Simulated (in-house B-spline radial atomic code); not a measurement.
# Ar⁹⁺: binding energies from hole states

Aim: the cost of two holes at once in Ar⁹⁺, against the sum of the two single holes.

Program: in-house B-spline radial atomic code version 1. Level of theory: Dirac-Hartree-Fock, average of configuration, Fermi nucleus, basis-set limit. These are calculated values, not measurements, unless marked.

## Step 1: What is computed

| Quantity | Value |
| --- | --- |
| element | argon (Z = 18) |
| charge | +9 |
| electrons | 9 |
| configuration | [He] 2s2 2p5 |
| Hamiltonian | Dirac-Coulomb |
| nucleus | Fermi, rms radius 3.427 fm |

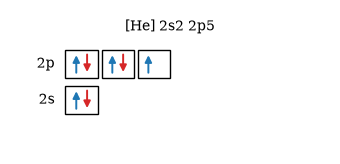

The shells outside the core, filled by Hund's rule for the drawing.

The boxes draw the filling by Hund's rule, which heavy ions in jj coupling don't follow; these runs average over all states of the configuration.

Input settings:

```ini
Z = 18
electrons = 9.0
configuration = [He] 2s2 2p5
hamiltonian = dirac
method = hf
spin_polarised = False
nucleus = fermi
rms_radius = 3.4274
mass_number = 40
atomic_mass = 39.96238312204
speed_of_light = 137.035999084
```

The reference is known from an earlier run: -492.295821 hartree in all. Up to eight levels, counted from the top:

```csv
orbital,occupation,energy (eV),<r> (bohr)
1s1/2,2,-3492.84,0.08548
2s1/2,2,-553.41,0.3983
2p1/2,1.66667,-486.74,0.3566
2p3/2,3.33333,-484.26,0.3586
```

Single holes known from earlier runs (ΔSCF): 1s 3475.08 eV, 2s 551.50 eV, 2p 482.51 eV.

## Step 2: The 1s and 1s holes

Changes to the settings of step 1:

```diff
@@ -1,4 +1,4 @@
 Z = 18
-electrons = 9.0
-configuration = [He] 2s2 2p5
+electrons = 7.0
+configuration = 2s2 2p5
 hamiltonian = dirac
```

Main fields of the result record, rounded:

```text
status: converged
iterations: 8
energy [hartree]: {"total": -226.980533579, "kinetic": 228.396939423, "nuclear": -509.338891633, "coulomb": 65.7427541106, "exact_exchange": -11.7813354798}
breit [hartree]: {"gaunt": 0.01672541, "retardation": -2.114146e-05, "frequency_dependence": 0.0}
qed [hartree]: {"self_energy": 0.010081, "uehling": -0.0006444442, "wichmann_kroll": 1.932029e-06}
recoil [hartree]: 0.003110363
total_with_corrections [hartree]: -226.951280462
orbitals [hartree, bohr; first row names the columns]:
  - ["name", "occ", "eps", "<r>"]
  - ["2s1/2", 2.0, -25.951027, 0.36699]
  - ["2p1/2", 1.6667, -24.314231, 0.31517]
  - ["2p3/2", 3.3333, -24.178003, 0.3172]
sum_r [bohr^k]: {"-1": 28.29661, "1": 2.31659, "2": 0.9283622}
energy_minus_base [hartree]: 265.315287
energy_minus_base_with_corrections [hartree]: 265.129862
```

Run time: 0.25 s. Hardware: 1 thread, shared host.

energy_minus_base is the energy less that of the reference run.

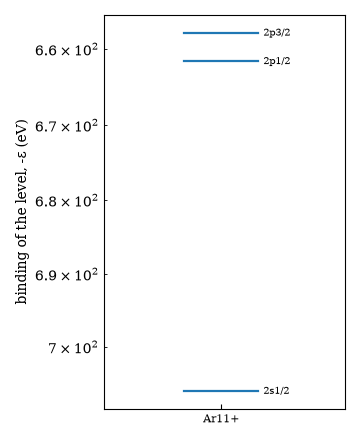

Orbital energies of this run on a logarithmic scale.

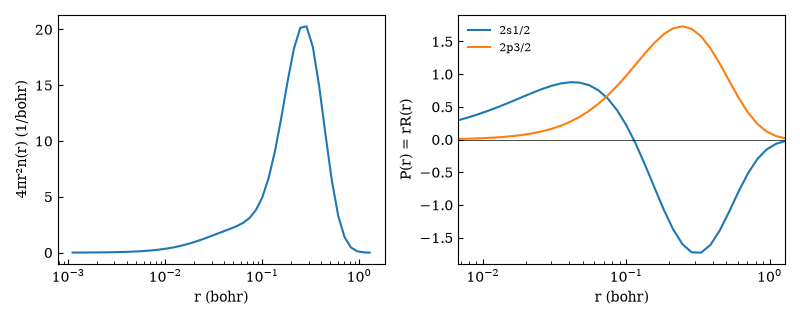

Radial density (left) and the radial functions of 2s1/2, 2p3/2 (right).

On the record's full grid the radial density has clear maxima near r = 0.29 bohr.

X-ray form factor of the spherical density:

```csv
sinθ/λ (1/Å),f (electrons)
0,7.000
0.1,6.932
0.2,6.732
0.3,6.414
0.4,5.996
0.6,4.963
0.8,3.834
1,2.778
1.4,1.219
1.8,0.413
2.5,0.006
4,0.026
6,0.035
```

## Step 3: The 2s and 2p holes

Changes to the settings of step 2:

```diff
@@ -2,3 +2,3 @@
 electrons = 7.0
-configuration = 2s2 2p5
+configuration = 1s2 2s1 2p4
 hamiltonian = dirac
```

From the record:

```text
status: converged
iterations: 7
energy [hartree]: {"total": -452.262749315, "kinetic": 455.654369046, "nuclear": -978.30890237, "coulomb": 87.3206622475, "exact_exchange": -16.9288782378}
breit [hartree]: {"gaunt": 0.1178561, "retardation": -0.007943466, "frequency_dependence": -0.0001171677}
qed [hartree]: {"self_energy": 0.08979325, "uehling": -0.006274692, "wichmann_kroll": 1.880918e-05}
recoil [hartree]: 0.005274836
total_with_corrections [hartree]: -452.064141644
orbitals [hartree, bohr; first row names the columns]:
  - ["name", "occ", "eps", "<r>"]
  - ["1s1/2", 2.0, -134.14137, 0.085372]
  - ["2s1/2", 1.0, -24.59015, 0.38338]
  - ["2p1/2", 1.3333, -22.316501, 0.33796]
  - ["2p3/2", 2.6667, -22.216027, 0.3398]
sum_r [bohr^k]: {"-1": 54.35053, "1": 1.910865, "2": 0.7525768}
energy_minus_base [hartree]: 40.0330717
energy_minus_base_with_corrections [hartree]: 40.0170013
```

Run time: 0.21 s. Hardware: 1 thread, shared host.

## Step 4: The 1s and 2p holes

Changes to the settings of step 3:

```diff
@@ -2,3 +2,3 @@
 electrons = 7.0
-configuration = 1s2 2s1 2p4
+configuration = 1s1 2s2 2p4
 hamiltonian = dirac
```

From the record:

```text
status: converged
iterations: 8
energy [hartree]: {"total": -343.763436789, "kinetic": 346.303490086, "nuclear": -748.416063031, "coulomb": 67.4730027869, "exact_exchange": -9.12386663164}
breit [hartree]: {"gaunt": 0.03541228, "retardation": -0.004789094, "frequency_dependence": -6.638849e-05}
qed [hartree]: {"self_energy": 0.05358468, "uehling": -0.003708584, "wichmann_kroll": 1.111525e-05}
recoil [hartree]: 0.004206927
total_with_corrections [hartree]: -343.678785852
orbitals [hartree, bohr; first row names the columns]:
  - ["name", "occ", "eps", "<r>"]
  - ["1s1/2", 1.0, -141.37581, 0.084424]
  - ["2s1/2", 2.0, -25.220068, 0.37449]
  - ["2p1/2", 1.3333, -23.477864, 0.32521]
  - ["2p3/2", 2.6667, -23.360451, 0.32713]
sum_r [bohr^k]: {"-1": 41.57869, "1": 2.139365, "2": 0.859442}
energy_minus_base [hartree]: 148.532384
energy_minus_base_with_corrections [hartree]: 148.402357
```

Wall time 0.24 s (1 thread, shared host).

## Step 5: The 2p and 2p holes

Changes to the settings of step 4:

```diff
@@ -2,3 +2,3 @@
 electrons = 7.0
-configuration = 1s1 2s2 2p4
+configuration = 1s2 2s2 2p3
 hamiltonian = dirac
```

From the record:

```text
status: converged
iterations: 8
energy [hartree]: {"total": -454.495316108, "kinetic": 458.072184819, "nuclear": -981.407619665, "coulomb": 86.8199862353, "exact_exchange": -17.9798674971}
breit [hartree]: {"gaunt": 0.1156631, "retardation": -0.006847923, "frequency_dependence": -8.221057e-05}
qed [hartree]: {"self_energy": 0.09404837, "uehling": -0.006560802, "wichmann_kroll": 1.966499e-05}
recoil [hartree]: 0.00552905
total_with_corrections [hartree]: -454.293546855
orbitals [hartree, bohr; first row names the columns]:
  - ["name", "occ", "eps", "<r>"]
  - ["1s1/2", 2.0, -134.50714, 0.08523]
  - ["2s1/2", 2.0, -24.461648, 0.38329]
  - ["2p1/2", 1.0, -22.63948, 0.33606]
  - ["2p3/2", 2.0, -22.53907, 0.33787]
sum_r [bohr^k]: {"-1": 54.52268, "1": 1.948832, "2": 0.7797093}
energy_minus_base [hartree]: 37.8005049
energy_minus_base_with_corrections [hartree]: 37.7875961
```

It took 0.22 s on 1 thread, shared host.

## Step 6: The 2s and 2s holes

Changes to the settings of step 5:

```diff
@@ -2,3 +2,3 @@
 electrons = 7.0
-configuration = 1s2 2s2 2p3
+configuration = 1s2 2p5
 hamiltonian = dirac
```

From the record:

```text
status: converged
iterations: 7
energy [hartree]: {"total": -449.587184236, "kinetic": 452.792372783, "nuclear": -974.665631198, "coulomb": 90.6542634882, "exact_exchange": -18.3681893092}
breit [hartree]: {"gaunt": 0.1207159, "retardation": -0.008998916, "frequency_dependence": -0.0001516103}
qed [hartree]: {"self_energy": 0.08552582, "uehling": -0.005988047, "wichmann_kroll": 1.795177e-05}
recoil [hartree]: 0.005021123
total_with_corrections [hartree]: -449.391042056
orbitals [hartree, bohr; first row names the columns]:
  - ["name", "occ", "eps", "<r>"]
  - ["1s1/2", 2.0, -133.80092, 0.085454]
  - ["2p1/2", 1.6667, -22.006949, 0.33981]
  - ["2p3/2", 3.3333, -21.906309, 0.34169]
sum_r [bohr^k]: {"-1": 54.14813, "1": 1.876212, "2": 0.7285125}
energy_minus_base [hartree]: 42.7086368
energy_minus_base_with_corrections [hartree]: 42.6901009
```

It took 0.2 s on 1 thread, shared host.

## Step 7: The 1s and 2s holes

Changes to the settings of step 6:

```diff
@@ -2,3 +2,3 @@
 electrons = 7.0
-configuration = 1s2 2p5
+configuration = 1s1 2s1 2p5
 hamiltonian = dirac
```

From the record:

```text
status: converged
iterations: 13
energy [hartree]: {"total": -341.72929842, "kinetic": 344.078727952, "nuclear": -745.637351224, "coulomb": 68.2190529839, "exact_exchange": -8.38972813145}
breit [hartree]: {"gaunt": 0.03466182, "retardation": -0.005404814, "frequency_dependence": -6.21506e-05}
qed [hartree]: {"self_energy": 0.0488701, "uehling": -0.003408053, "wichmann_kroll": 1.021638e-05}
recoil [hartree]: 0.004060308
total_with_corrections [hartree]: -341.650570984
orbitals [hartree, bohr; first row names the columns]:
  - ["name", "occ", "eps", "<r>"]
  - ["1s1/2", 1.0, -136.98534, 0.083195]
  - ["2s1/2", 1.0, -29.63705, 0.37384]
  - ["2p1/2", 1.6667, -23.133826, 0.32707]
  - ["2p3/2", 3.3333, -23.016362, 0.32902]
sum_r [bohr^k]: {"-1": 41.42432, "1": 2.098876, "2": 0.8307019}
energy_minus_base [hartree]: 150.566523
energy_minus_base_with_corrections [hartree]: 150.430572
```

Run time: 0.39 s. Hardware: 1 thread, shared host.

## Step 8: Results

| two holes | ΔSCF (eV) | less the two single holes (eV) |
| --- | --- | --- |
| 1s and 1s | 7219.60 | 269.43 |
| 2s and 2p | 1089.36 | 55.35 |
| 1s and 2p | 4041.77 | 84.18 |
| 2p and 2p | 1028.60 | 63.59 |
| 2s and 2s | 1162.16 | 59.16 |
| 1s and 2s | 4097.12 | 70.54 |

Two holes cost more than the sum of each, because the second electron leaves a more charged ion. The excess runs from 55.3 eV (2s and 2p) to 269.4 eV (1s and 1s); it tends to be largest where both holes are compact. Two partly filled shells share a symmetry and can mix in the average, which may lower the energy, in these hole states: 1s and 2s. Values are for the free ion, measured from the vacuum level.
